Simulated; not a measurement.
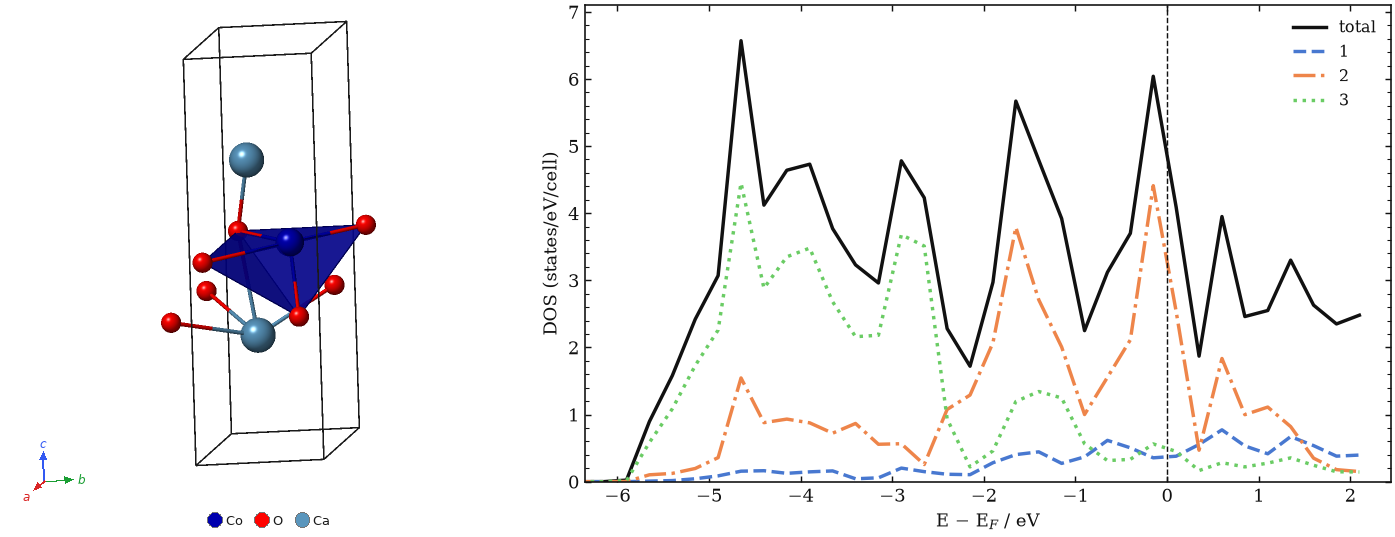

Density of states, beside the structure. Energies are counted from the Fermi level. The partial curves are projected on Löwdin-orthogonalised atomic shells; they sum to less than the total at higher energies, where shells without a projector contribute.

Structure: Ca2CoO2 (defect cell), 5 atoms in the cell; a = 3.36 Å, b = 3.45 Å, c = 10.83 Å, α = 81.70°, β = 83.63°, γ = 84.57°.

DFT with PBEsol, PAW plane waves, spin-orbit coupling, 5×5×2 k mesh.

Assign each number in the legend. The candidates: Ca 4s, Co 3d, O 2p.

1 is Ca 4s; 2 is Co 3d; 3 is O 2p.

What is the density of states at the Fermi level?

It is a metal. The density of states at the Fermi level isn't well fixed here: it changes fast, and within 0.3 eV it runs from 2.3 to 6 per eV and cell.

The run is magnetic, with a net spin moment of 1.9 μB a cell, so time reversal doesn't pair the spinor levels. The atoms aren't at rest in this cell (largest force 2.9 eV/Å), so the relaxed material can differ.

The run behind this (5 atoms in its input) took 3.6 min of wall time on 2 threads (processor not recorded). The program was a development build.
